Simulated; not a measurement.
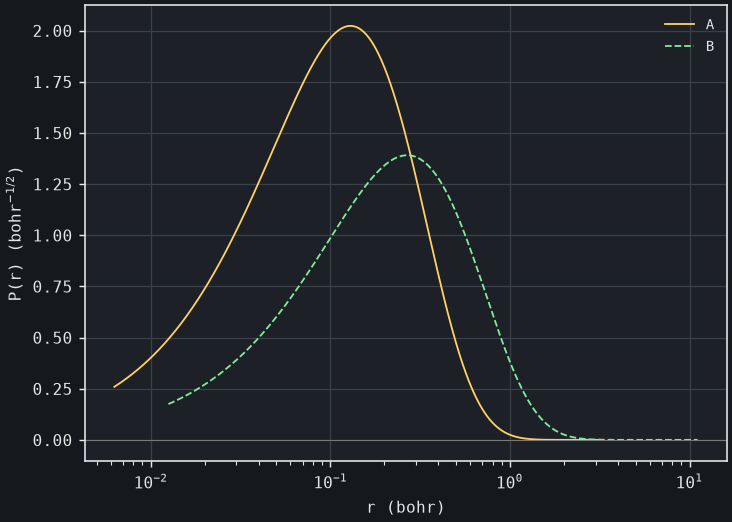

Two nuclei with the same 4 electrons, [He] 2s2, were computed: Be; O⁴⁺. Method: scalar-relativistic Kohn-Sham, LB94 model potential, spin-polarised, spherical densities, finite nucleus; computed with the in-house radial solver.

The plot shows P(r) = r R(r) of the 1s down orbital in both runs (large components where relativistic).

### Which curve belongs to which run?

A is O⁴⁺ (⟨r⟩ = 0.197 bohr, eigenvalue −651.6 eV); B is Be (⟨r⟩ = 0.416 bohr, eigenvalue −121.1 eV). The larger nuclear charge pulls the orbital in.

Cost: of two timed runs behind this, the shorter needed 0.61 s of wall time and the longer 0.88 s, on one thread (processor not recorded).
